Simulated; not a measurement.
# Sb on the B site in BAs: how the atoms around it move

Sb on the B site in BAs, a crystal with space group F4̄3m: charge state +2, in a supercell of 54 atoms. The atoms were relaxed with r²SCAN.

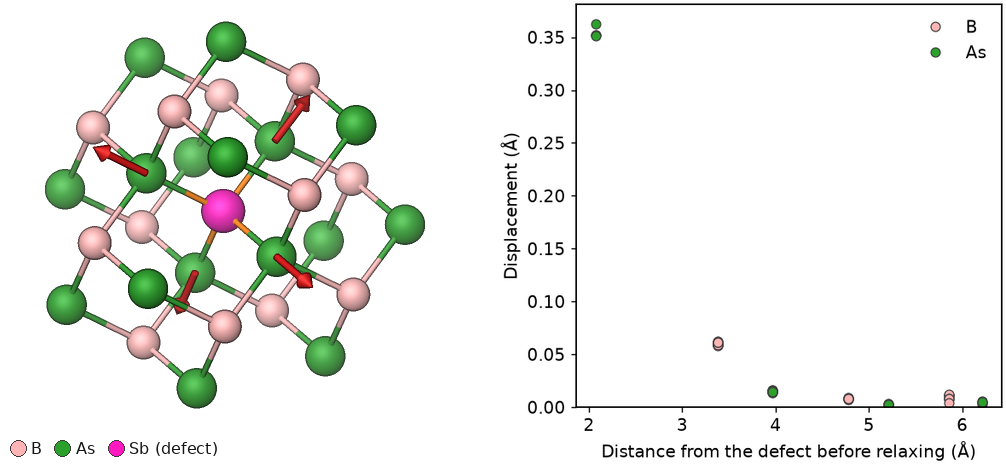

Left: the surroundings of the defect before relaxing, with arrows 4 times as long as the displacements. Right: how far each other atom moves.

The nearest neighbours of the Sb atom are four As. Their distance from it grows from 2.07 to 2.43 Å on average. The largest displacement of another atom is 0.36 Å; beyond 5.1 Å, half the shortest distance between a defect and its periodic image, no atom moves by more than 0.02 Å.

Run time: 5.9 min on 4 threads of Arm Neoverse V1, shared host (relaxation of atoms, r2SCAN, B26SbAs27, 54 atoms, charge +2, k-mesh 2×2×2, cutoff 500 eV).
